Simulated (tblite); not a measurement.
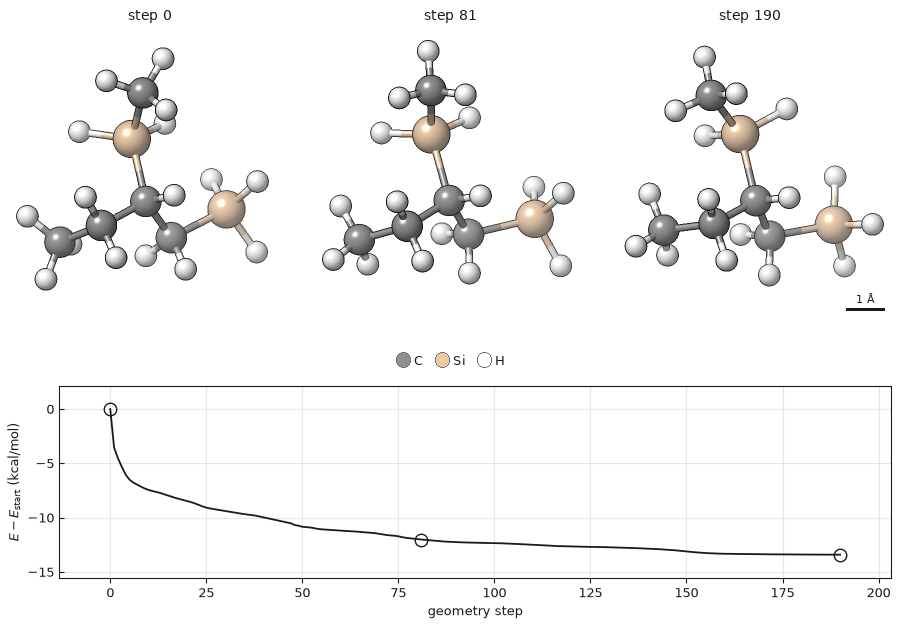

Frames of a relaxation of C₅H₁₆Si₂, marked on the history of the run. Style: ball-and-stick. Shown at a tilt.

All numbers below come from GFN2-xTB geometry optimisation, gas phase (tblite 0.8.0). 

Q: Describe the path.

A: The largest move after the best rigid fit is that of an H atom, 1.55 Å. Largest moves by element: H 1.55 Å, C 0.84 Å, Si 0.48 Å. Near-neighbour distances that change, for instance: Si–Si 3.330 → 3.705 Å, C–Si 1.833 → 1.913 Å, C–Si 1.862 → 1.898 Å, C–C 1.506 → 1.536 Å. Among the angles between lasting bonds that change: C–Si–H 114.5° → 109.2°, C–C–H 115.0° → 109.7°, C–Si–C 105.7° → 110.5°. Among other motions, groups turn about C–Si by about 45°, C–C by about 45°, C–Si by about 40°. After 190 geometry steps the energy has fallen by 13.4 kcal/mol. From step 0 to 81: an H atom moves most (0.95 Å), energy −12.0 kcal/mol. From step 81 to 190: H atoms move most (0.88 Å), energy −1.39 kcal/mol.

| step | E − E(0), kcal/mol |
| --- | --- |
| 0 | 0.00 |
| 1 | -3.54 |
| 2 | -4.53 |
| 3 | -5.31 |
| 4 | -6.04 |
| 5 | -6.49 |
| 6 | -6.77 |
| 7 | -6.96 |
| 8 | -7.14 |
| 9 | -7.32 |
| 10 | -7.45 |
| 19 | -8.37 |
| 29 | -9.33 |
| 38 | -9.82 |
| 48 | -10.67 |
| 57 | -11.12 |
| 67 | -11.36 |
| 76 | -11.80 |
| 86 | -12.17 |
| 95 | -12.30 |
| 105 | -12.41 |
| 114 | -12.56 |
| 124 | -12.68 |
| 133 | -12.76 |
| 143 | -12.90 |
| 152 | -13.17 |
| 162 | -13.33 |
| 171 | -13.37 |
| 181 | -13.39 |
| 190 | -13.40 |

The GFN2-xTB geometry optimisation behind this (23 atoms in its input) needed 1.4 s of wall time on one thread of Arm Neoverse V2, with a peak memory of 0.18 GiB. The host was shared with other jobs.
